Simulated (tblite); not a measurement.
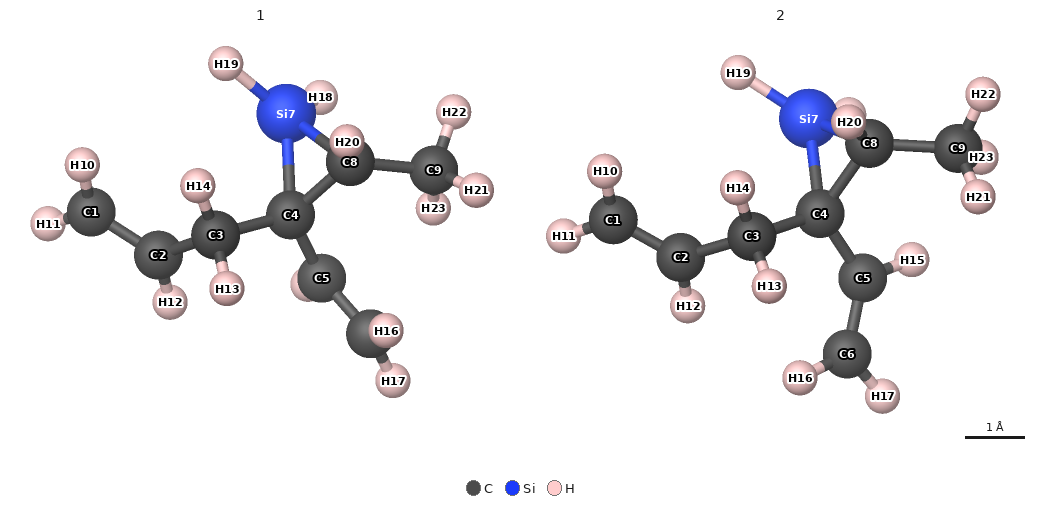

Two geometries of C₈H₁₄Si, drawn at one scale. One is the start of a relaxation, the other its converged end. Style: ball-and-stick. Shown face on.

Theory: tblite, GFN2-xTB geometry optimisation, gas phase. 

Q: Which one is relaxed?

A: Structure 2 is the relaxed one. H16 moves most after the best rigid fit: 2.16 Å. Largest moves by element: H 2.16 Å, C 0.90 Å, Si 0.48 Å. Among the contacts that change: C4–C8 1.490 → 1.550 Å, C4–Si7 1.869 → 1.919 Å, C1–C2 1.366 → 1.320 Å, C3–H13 1.126 → 1.095 Å. Bond angles that change, for instance: Si7–C8–C9 109.1° → 123.9°, C4–C8–H20 122.1° → 111.6°, C4–C5–H15 123.4° → 114.4°. Among other motions, torsion angles change about C4–C5 by about 85°, C8–C9 by about 45°. The energy falls by 19.3 kcal/mol in 192 geometry steps. Cost: 1.8 s on 1 thread of Arm Neoverse V1 (shared host).
